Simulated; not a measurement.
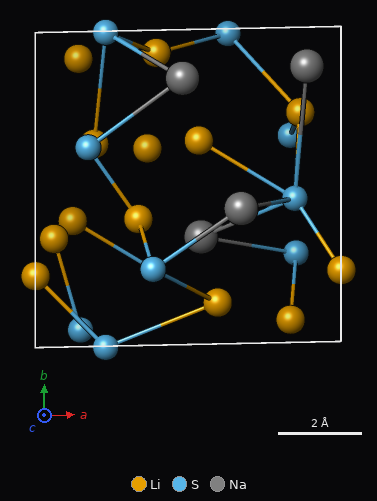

Starting frame of a dynamics run of an amorphous cell of composition NaLi3S2 (24 atoms in the cell). Style: ball-and-stick. Shown: the simulation cell, along the c axis. Bonds to atoms that aren't drawn are left out.

Computed with an electronic-structure code, DFT PBE+D3(BJ), scalar-relativistic, plane waves, PAW.

Input file:
```yaml
crystal:
  lattice:
    - [7.42985, 0.077124, 0.083273]
    - [0.077124, 7.650792, 0.045255]
    - [0.083273, 0.045255, 7.355529]
  atoms:
    - { symbol: Li, position: [0.1932255777, 0.6429092064, 0.5236645441] }
    - { symbol: Li, position: [0.3960697748, 0.9277006152, 0.4437588305] }
    - { symbol: Li, position: [0.5969139658, 0.1313487471, 0.6997846397] }
    - { symbol: Li, position: [0.8352955847, 0.0721263723, 0.4142426266] }
    - { symbol: Li, position: [0.1228513965, 0.3992679067, 0.0302098622] }
    - { symbol: Li, position: [0.5351414056, 0.6469008952, 0.5910110276] }
    - { symbol: Li, position: [0.0618294811, 0.3439847793, 0.3869525748] }
    - { symbol: Li, position: [0.3669431791, 0.6251941541, 0.1960182942] }
    - { symbol: Li, position: [0.8668306001, 0.7303190361, 0.4258911456] }
    - { symbol: Li, position: [0.3374388215, 0.4015354482, 0.7392030478] }
    - { symbol: Li, position: [0.0013377794, 0.2266616677, 0.7221402903] }
    - { symbol: Li, position: [0.1412128082, 0.9139238053, 0.062544894] }
    - { symbol: S, position: [0.173046969, 0.631274765, 0.826689719] }
    - { symbol: S, position: [0.1483795433, 0.0527421051, 0.3268137156] }
    - { symbol: S, position: [0.6302851882, 0.9846259702, 0.198868367] }
    - { symbol: S, position: [0.2305763391, 0.9963057635, 0.700733569] }
    - { symbol: S, position: [0.8531600249, 0.2836510599, 0.16777161] }
    - { symbol: S, position: [0.3857217075, 0.240905885, 0.9967489695] }
    - { symbol: S, position: [0.8340798023, 0.6574274729, 0.1162054744] }
    - { symbol: S, position: [0.8493273136, 0.4571187005, 0.5801658413] }
    - { symbol: Na, position: [0.8887030919, 0.876392957, 0.773249502] }
    - { symbol: Na, position: [0.4818881745, 0.8454765314, 0.9082651903] }
    - { symbol: Na, position: [0.6736856073, 0.4281864855, 0.9089963368] }
    - { symbol: Na, position: [0.54250382, 0.3408991435, 0.387567047] }
  symmetry: { detect: false }
basis:
  ecutwfc: 320
  xc_grid: 1
kpoints:
  mp_grid: { grid: [1, 1, 1], shift: [0.25, 0.25, 0.25] }
hamiltonian:
  xc: pbe
  dispersion: d3bj
scf:
  occupations: { method: fermi_dirac, width: 0.1551 }
  lower_state_search: "off"
  convergence: { dr2_threshold: 1.0e-05 }
output:
  forces: true
  stress: true
md:
  timestep: 1.5
  n_steps: 24
  ensemble: nvt_langevin
  friction: 0.03
  temperature: 1800.0
  initial_velocities: maxwell_boltzmann
  seed: 93641
```

Command:
```bash
dft run input.yaml --threads 2 --pin off --max-ram 5120MiB --backend cpu --events-out ev --progress --plain --runs-dir out
```

Predict how the run goes.

Over the second half the temperature averages 1427 K (spread ±93 K). The potential energy still changes at the end, so equilibrium isn't shown. The potential energy in the second half lies on average 21.1 meV per atom above the first frame. The mean pressure there is 4.2 GPa. In the second half of the run the atoms are, in the root-mean-square, this far from where they began (common drift taken out): Li 0.39 Å, Na 0.31 Å, S 0.26 Å. The run lasts only 36 fs, too short to tell vibration from diffusion.

Along the run (each row but the first and the last is the mean over the interval that it begins):

```csv
time (fs),potential energy (meV/atom),T (K),p (GPa)
0.0,0.0,1725,2.6
4.5,-3.5,1472,2.9
9.0,8.9,1324,3.3
13.5,24.3,1366,4.0
18.0,34.0,1372,4.4
22.5,30.1,1339,4.4
27.0,15.8,1495,4.1
31.5,8.2,1530,3.9
36.0,10.3,1349,3.6
```

The paths of the atoms:

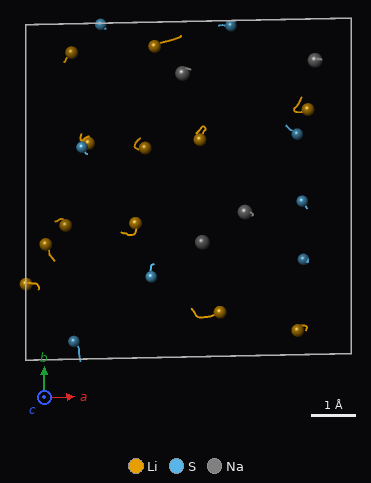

Limits of the set-up: the cutoff lies below the recommended one; the periodic images lie only 7.4 Å apart, so the values are limited by the cell's size.

Timing: the PBE+D3(BJ) dynamics run behind this (24 atoms in its input) took 55 s on 2 threads of Arm Neoverse N1, with a peak memory of 0.43 GiB. The host was shared, so the time is rough. The program was a development build.
